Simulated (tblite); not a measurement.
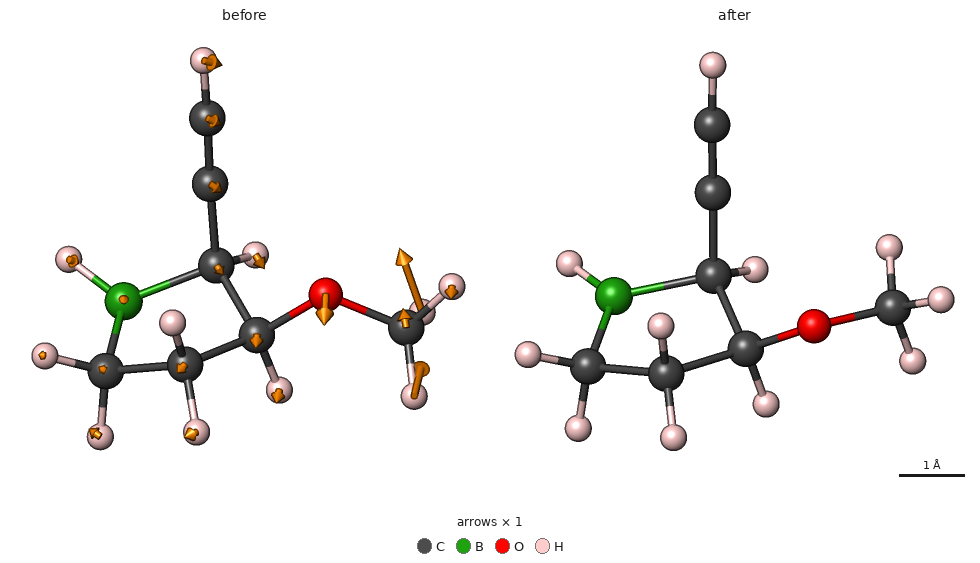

The structure of C7H11BO before (left) and after (right) a relaxation, at one scale. The orange arrows give the displacements, at their true length.

The picture is a ball-and-stick view, seen face on.

Level of theory: GFN2-xTB geometry optimisation, gas phase (tblite 0.8.0). 

Summarise the run.

Answer. An H atom moves most after the best rigid fit: 1.14 Å. By element the largest moves are H 1.14 Å, O 0.60 Å, C 0.32 Å, B 0.13 Å. Some distances before and after: C–C 1.503 → 1.555 Å, C–C 1.488 → 1.532 Å, C–O 1.363 → 1.403 Å, B–C 1.606 → 1.571 Å. Bond angles that change, for instance: C–C–O 105.2° → 115.9°, C–C–H 105.3° → 113.4°, C–C–H 115.2° → 107.2°. Among other motions, torsion angles change about C–O by about 55°. Over 128 geometry steps the energy falls by 0.736 eV.

Cost: the GFN2-xTB geometry optimisation behind this (20 atoms in its input) took 1.5 s of wall time on one thread of Arm Neoverse N1, with a peak memory of 0.18 GiB. The host was shared with other jobs.
